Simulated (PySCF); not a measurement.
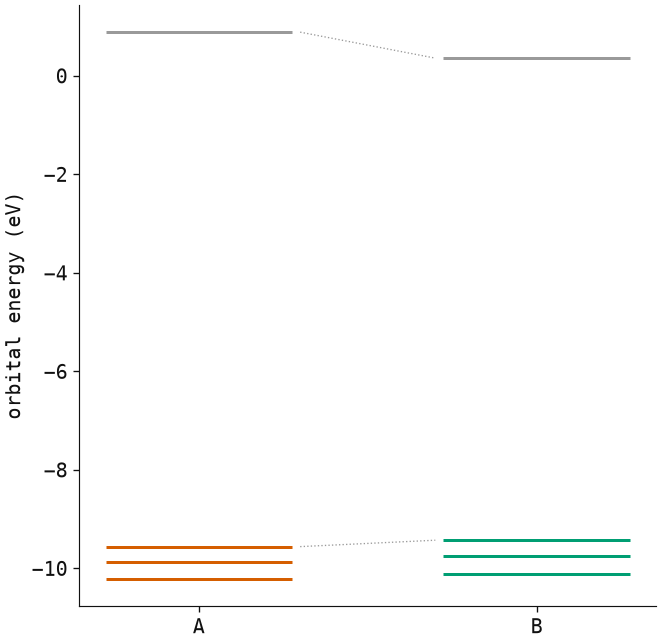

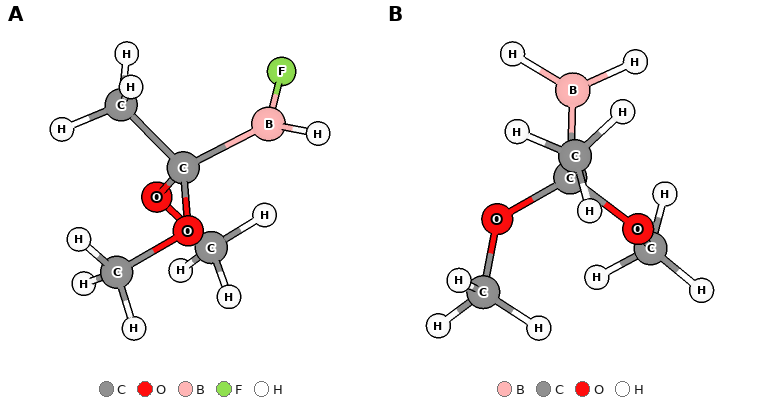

Related molecules: A is C₄H₁₀BFO₂, SMILES COC(C)(BF)OC; B is C₄H₁₁BO₂, SMILES BC(C)(OC)OC. Frontier orbital energies, ωB97X-D/def2-SVPD, PySCF, at a GFN2-xTB geometry (no frequency check); drawn are at most three filled levels and, in grey, the LUMO with any level within 0.03 eV of it; dotted lines join the HOMOs and the LUMOs.

What does the change do to the frontier levels?

Answer. From A to B the HOMO rises by 0.13 eV and the LUMO falls by 0.53 eV, so the separation goes from 10.45 to 9.79 eV.

Caveats, for all or some of the runs: empty levels above zero depend strongly on the basis; one conformer of a flexible molecule; the tight-binding geometry is rougher than a DFT one and adds to the error.

Run times: of two timed runs behind this (TDDFT wB97X-D/def2-SVPD; inputs of 18 atoms), the shorter needed 55 s of wall time and the longer 77 s, on one thread of Arm Neoverse V2. The hosts were shared, so the times are rough.
